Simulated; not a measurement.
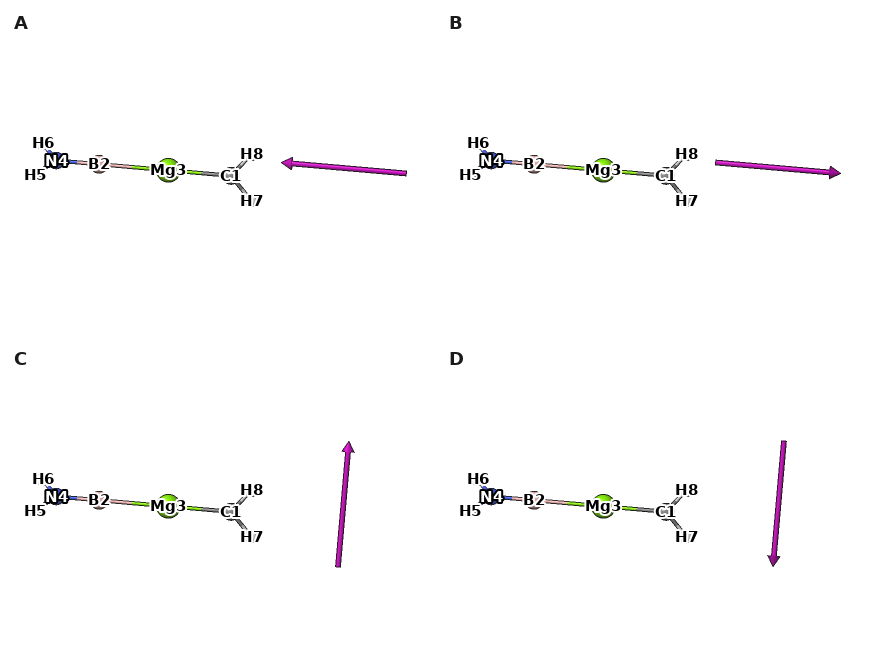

The same molecule four times, each with an arrow. Computed geometry: PBE0-D4/def2-TZVP optimisation. No frequency run is at hand to confirm it as a minimum. Properties computed with RKS PBE0-D4/def2-TZVP.

### Which arrow points along the dipole moment, from the negative to the positive end?

A. The dipole moment is 6.66 D; it points from the side of H7, H8 to the side of H5, H6 (the outermost atoms at the two ends).

Cost: the PBE0-D4/def2-TZVP run behind this (8 atoms in its input) took 19 s on 2 threads of AMD EPYC 7B13. The host was shared, and the program was a development build.
